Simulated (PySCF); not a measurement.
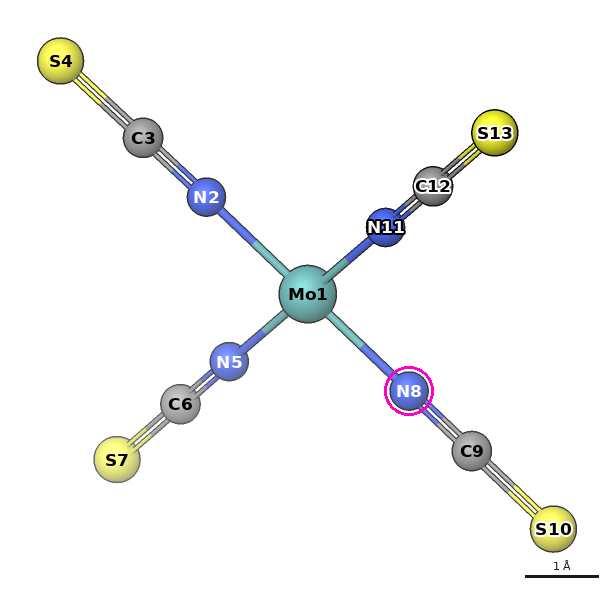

Orthographic view. Atoms fade into the background with distance from the viewer. The species is neutral and a spin singlet. The computed structure is the end point of a PBE0-D3(BJ)/def2-SVP optimisation. No frequency run is at hand to confirm it as a minimum.

> Which atoms are bonded to the circled atom?

The circled atom is N8; it is bonded to Mo1, C9.

> Which atom is farthest from the viewer?

S7, 3.2 Å behind the mean position.

> Of N5 and C6, which is nearer the viewer?

N5; the bond to C6 points away from the viewer, so it looks shorter than its 1.21 Å.

> Which atom is nearest the viewer?

S13, 3.2 Å in front of the mean position.

Cost: the PBE0-D3(BJ)/def2-SVP geometry optimisation behind this took 20 min (wall time) on one thread of Intel Xeon at 2.5 GHz. Shared host.
